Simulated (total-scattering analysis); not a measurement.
# The surroundings of an atom in liquid Al₂O₃

70 atoms of liquid Al₂O₃ at 2500 K were simulated by ab initio molecular dynamics, DFT, PBE, plane waves, PAW, Langevin thermostat, no spin, fixed volume, run in the unnamed code. The density is 2.85 g/cm³, the mean pressure 4.1 GPa. All curves are averages over 1.8 ps. That is long enough for bond lengths and angles, too short for slow changes of the network. It starts from the last frame of a classical run.

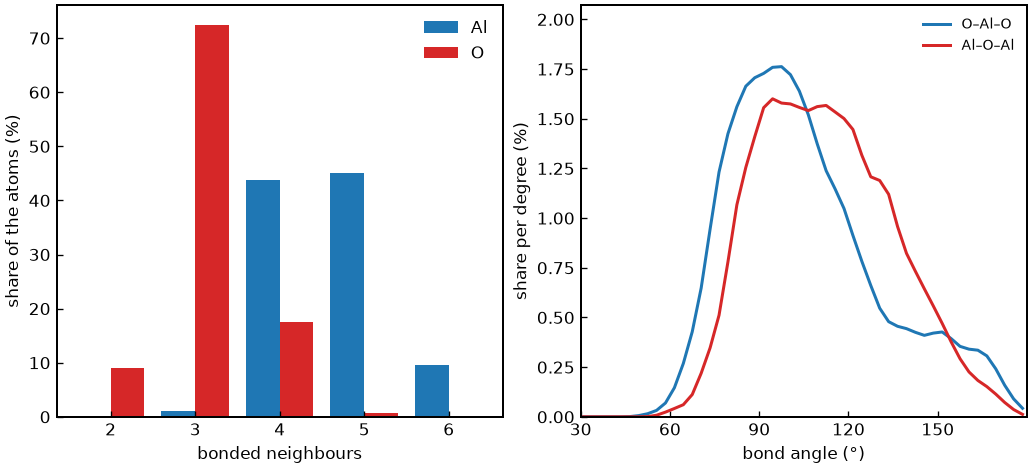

Two atoms count as bonded up to 2.66 Å for Al–O, the first minimum of their pair function; no other pairs are counted. Al atoms have four or five neighbours about equally often (44 and 45 %; 4.65 on average). 72 % of the O atoms have three neighbours (3.10 on average). The O–Al–O angle is most common between 80° and 106°. The Al–O–Al angle spreads widely and is most common between 88° and 124°.

The run (unnamed code, dynamics stopped short of 1619 steps, PBE, Al2O3, 70 atoms, k-mesh 1×1×1, cutoff 420 eV) took 85 min on 4 threads of Arm Neoverse V2, shared host.
